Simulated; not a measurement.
## Te2W monolayer (2H): energy less the reference against strain, fitted and tested on a withheld row

System: Te2W monolayer (2H), 1 W and 2 Te in the cell. From the study “Te2W monolayer (2H) under biaxial strain in the plane of the sheet”.

Method: DFT PBEsol, scalar-relativistic, plane waves, PAW; PAW set soft_1. Settings shared by all rows: cutoff 420 eV, 9×9×1 k-mesh. Spin-orbit coupling is left out, which can matter for the heavy elements here. The starting cell was built on a prototype and not taken from a measurement. The PAW files were made for PBE; the program adapts parts of them to the functional of the run, but their partial waves stay those of PBE, an approximation that was not tested in this session. Only the zone centre was solved, so an instability at another wavevector cannot show here.

Energies are extrapolated to zero smearing, and E0 is that at rest; the cell is clamped and the atoms are relaxed.

Computed values, one withheld:

| strain (%) | energy less the reference (meV/atom) |
| --- | --- |
| -3 | 23.94 |
| -2 | ? |
| -1 | 2.54 |
| 0 | 0.00 |
| 1 | 2.43 |
| 2 | 9.52 |
| 3 | 21.02 |
| 4 | 36.69 |
| 5 | 56.32 |

**Question.** What energy less the reference should the row at strain = -2 % hold? Fit a suitable law to the other rows.

**Law.** Counted from rest, the energy starts with the square of the strain, and a cubic term holds the first anharmonic part. In symbols, E = c2 x² + c3 x³, x in %, with energy less the reference in meV/atom.

**Fit.** Least squares on 7 rows gives c2 = 2.501 and c3 = -0.050428.

| strain (%) | computed | fit | computed − fit |
| --- | --- | --- | --- |
| -3 | 23.94 | 23.871 | 0.069 |
| -1 | 2.54 | 2.551 | -0.011 |
| 1 | 2.43 | 2.451 | -0.021 |
| 2 | 9.52 | 9.601 | -0.081 |
| 3 | 21.02 | 21.147 | -0.127 |
| 4 | 36.69 | 36.789 | -0.099 |
| 5 | 56.32 | 56.221 | 0.099 |

The cubic term is negative, so stretching costs less than compression of the same size.

**Prediction.** At strain = -2 % the law predicts 10.407 meV/atom. The computed value is 10.38 meV/atom, 0.027 below the prediction. The row lies between fitted rows, so this is an interpolation. The miss is smaller than the rms residual of the fit, 0.082.

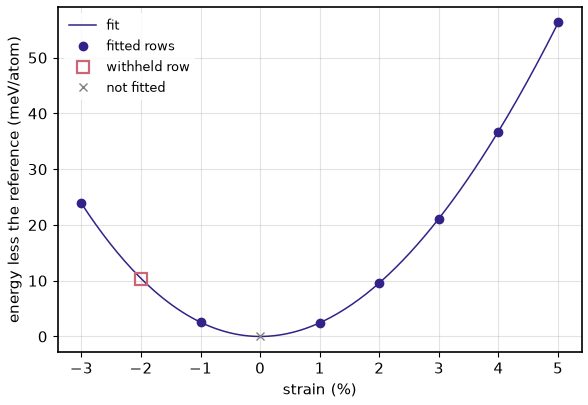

The rows, the fitted law and the withheld row.

Measured cost of this study's runs, whether or not they are used above (PBEsol, Te2W, 3 atoms, k-mesh 9×9×1, cutoff 420 eV), all on 4 threads of Arm Neoverse V2, shared host:

| run | runs | wall time |
| --- | --- | --- |
| cell relaxation | 2 | 15 to 23 s each |
| DFPT phonons | 9 | 42 to 55 s each |
| relaxation of atoms | 8 | 14 to 18 s each |

[Hosts, paths, dates, database ids (printed as entryN), source tags and the programs' standing remarks are cut or masked in the printed files.]
